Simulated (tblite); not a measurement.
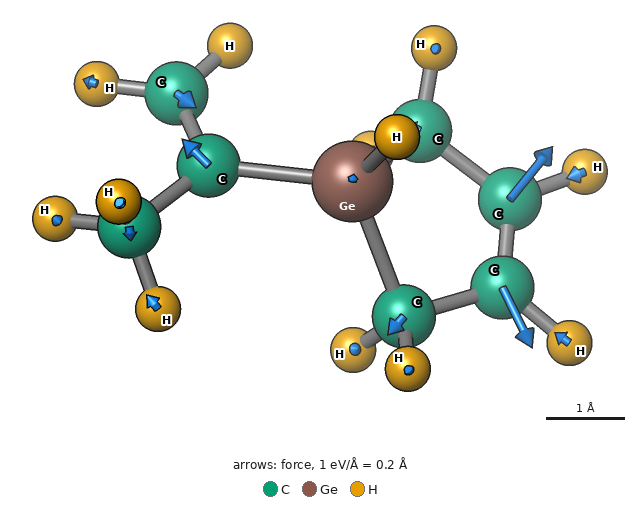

Starting geometry of C7H12Ge with the computed forces as blue arrows. Style: ball-and-stick. Shown at a tilt.

Level of theory: tblite 0.8.0, GFN2-xTB geometry optimisation, gas phase. 

> Is this structure relaxed? If not, where do the atoms go?

It isn't relaxed: the largest force vector, on a C atom, is 5.04 eV/Å. The final displacements have little in common with the starting forces (cosine between the two patterns 0.08). An H atom moves most after the best rigid fit: 1.46 Å. Largest moves by element: H 1.46 Å, C 0.64 Å, Ge 0.09 Å. Some distances before and after: C–Ge 1.893 → 1.978 Å, C–Ge 1.933 → 1.995 Å, C–H 1.140 → 1.082 Å, C–C 1.272 → 1.323 Å. Among the angles between lasting bonds that change: C–Ge–C 106.8° → 116.6°, C–Ge–H 117.0° → 108.6°, C–C–Ge 123.6° → 115.6°. Among other motions, torsion angles change about C–Ge by about 45°, C–Ge by about 45°, C–C by about 40°. Over 141 geometry steps the energy falls by 0.795 eV. The run took 2.3 s on 1 thread of Intel(R) Xeon(R) Processor @ 2.70GHz, on a shared host.
